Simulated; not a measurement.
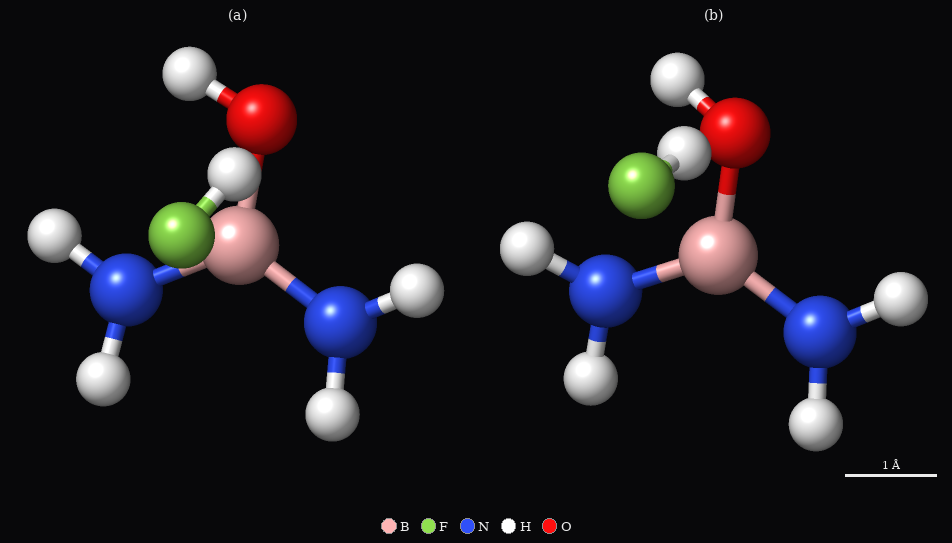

The structure of BN2H6OF before (left) and after (right) a relaxation, at one scale.

A ball-and-stick model, seen at a tilt.

The run was meant to prepare an end point of a later path (reaction) calculation, from a guessed geometry; whether the relaxed structure still is that end point isn't judged here.

Level of theory: RKS PBE/def2-SVP. (no spin polarisation; force threshold 0.03 eV/Å; at most 50 steps)

> Describe what moved and what it gained.

The F atom moves most after the best rigid fit: 0.63 Å. By element the largest moves are F 0.63 Å, H 0.44 Å, O 0.38 Å, N 0.15 Å, B 0.12 Å. Near-neighbour distances that change, for instance: F–H 0.931 → 0.960 Å, B–N 1.428 → 1.416 Å, B–O 1.411 → 1.423 Å. Bond angles that change, for instance: B–N–H 123.6° → 120.6°. Among other motions, groups turn about B–O by about 20°. After 11 accepted moves (12 points after the start) the energy has fallen by 31.4 kJ/mol. The largest force component goes from 0.57 to 0.027 eV/Å. The line search rejected the trial step at point 7 of the run, counted from 0.

The PBE/def2-SVP relaxation behind this (11 atoms in its input) took 1.9 min on 2 threads of AMD EPYC (Zen 3), with a peak memory of 0.16 GiB. Command: `dft run input.yaml --threads 2 --pin off --max-ram 3072MiB --backend cpu --events-out ev --progress --plain --runs-dir out`. The host was shared, so the time is rough. The program was a development build.
